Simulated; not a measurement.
# H alone in a box

A gas-phase reference: H in a box wide enough to part it from its images, to get its energy.

Method: DFT RPBE, scalar-relativistic, plane waves, PAW.

**1. The structure to begin with**

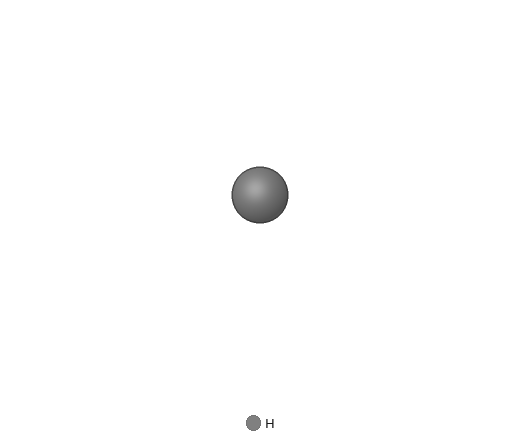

Start, viewed from a chosen angle; hydrogen grey.

Structure file:

```xyz
1

H     7.5000    7.7500    8.0000
```

**2. The run**

input.yaml

```yaml
crystal:
  lattice:
    - [15.0, 0.0, 0.0]
    - [0.0, 15.5, 0.0]
    - [0.0, 0.0, 16.0]
  atoms:
    - { symbol: H, position: [0.5, 0.5, 0.5], spin: 1.0 }
  symmetry: { detect: false }
basis:
  ecutwfc: 420
kpoints:
  mp_grid: { grid: [1, 1, 1] }
hamiltonian:
  xc: rpbe
scf:
  occupations: { method: gaussian, width: 0.005 }
output:
  forces: true
  eigenvalues: true
  populations: true
magnetization:
  spin_polarized: true
```

Started as:

```bash
$ dft run input.yaml --threads 1 --pin off --max-ram 2560MiB --backend cpu --events-out ev --progress --plain --runs-dir out
```

The log of the run, cut to the lines that bear on the results:

```text
Warning: RAYON_NUM_THREADS=1 ignored (pool sized by the plan → 1); use --threads N
[...]
Pseudopotentials: kind: paw
Pseudopotential: H, paw, valence charge 1, recommended cutoff 420 eV (normal), H.paw
Functional definition: RPBE
[...]
Crystal: 1 atoms, lattice volume = 3720.000 Å³
Basis set: ecut = 420 eV, 72689 PW (Γ), exchange–correlation on 216×216×216 points (8 copies of the dense FFT grid, shifted against one another)
Bands: 5, of which v1, the nominal top of the filled ones, is band 1 counted from 1 (0 counted from 0)
Symmetry: 1 space group operations
k-points: 1
[...]
Starting moments: Σ|m| = 1 μB on 1 of 1 site
[...]
SCF iter   1: F=—  HF=-13.723753 eV  |F-HF|=—  |Δ(HF+E_count)|=         —  Δρ=9.92e-4 (↑9.92e-4 ↓1.94e-4)  dr2=2.08e-2  dr2_m=1.18e-2  M=1.000 μB ∫|m|=1.015 μB  β_m=1.00  ethr=2.05e-3  ⟨swp⟩=1.0  Hψ=155  notcnv=0
[...]
spin=Collinear: Resta preconditioning applied to the charge; magnetization (m = ρ↑ − ρ↓) channel mixes plain (no charge-response kernel on spin).
[...]
spin-set hold released at iteration 2 (site moments show no strong build): the magnetisation degrees of freedom join the quasi-Newton model from the next iteration; the mixer history was kept
[...]
SCF iter   6: F=-13.747410 eV  HF=-13.747401 eV  |F-HF|=8.60e-6  |Δ(HF+E_count)|=   8.05e-5  Δρ=3.55e-7 (↑3.55e-7 ↓4.03e-8)  dr2=1.54e-9  dr2_m=1.08e-9  M=1.000 μB ∫|m|=1.014 μB  ethr=1.00e-8  ⟨swp⟩=5.5  Hψ=148  notcnv=0
[...]
iteration 6: the least curvature of the free energy that was read at this close is 0.930 (0.979 in the run's own bands): not negative
spin ↓ holds no electrons, and the run's convergence does not pin that spin's levels, which the band table publishes (output.eigenvalues, Limitations); what a second solve found of them stands under bands.shift_under_output_density in the report
SCF converged after 6 iterations
Magnetization: 1.0000 μB (1.0000 up, 0.0000 down)
Absolute magnetization: 1.0145 μB (∫|ρ↑−ρ↓|, with the PAW one-centre terms)
Spin contamination: 0.0000 ħ² per cell (⟨S²⟩ above its minimum at these occupations)
Per-site moments (μB) at R_I (Å): [(1.000004239698674, 6.1875)]
Free energy (F): -13.747410 eV
[...]
E sigma→0 (E₀):  -13.747410 eV
Fermi energy:    -3.884951 eV
[...]
--- Forces (eV/Å), atoms counted from 1 ---
  atom   1  H      0.00000001     0.00000000    -0.00000001
[...]
--- Band table (eV) ---
  k-point 0 ↑: bands = ["-7.6377", "-0.1322", "0.3212", "0.3404", "0.3613"]
[...]
--- Löwdin populations: 1 site ---
  site symbol       q [e]    m [muB]
     0      H      0.9972     0.9972
  spilling = 0.002778 (of n_electrons = 1.000000)
```

Run time: 83 s. Hardware: 1 thread of AMD EPYC (Zen 3), shared host; peak memory 1.5 GiB.

Per atom:

```csv
atom,moment in the atom's sphere (μB),Löwdin electrons
H1,1.00,1.00
```

**3. Outcome**

```
                                         quantity        value
                                           energy  -13.7474 eV
                                      spin moment      1.00 μB
gap between highest filled and lowest empty level      7.51 eV
```

**Reading.** It carries 1.0 μB, that is 1 unpaired electron. The total energy has meaning only in differences with runs on the same PAW files.
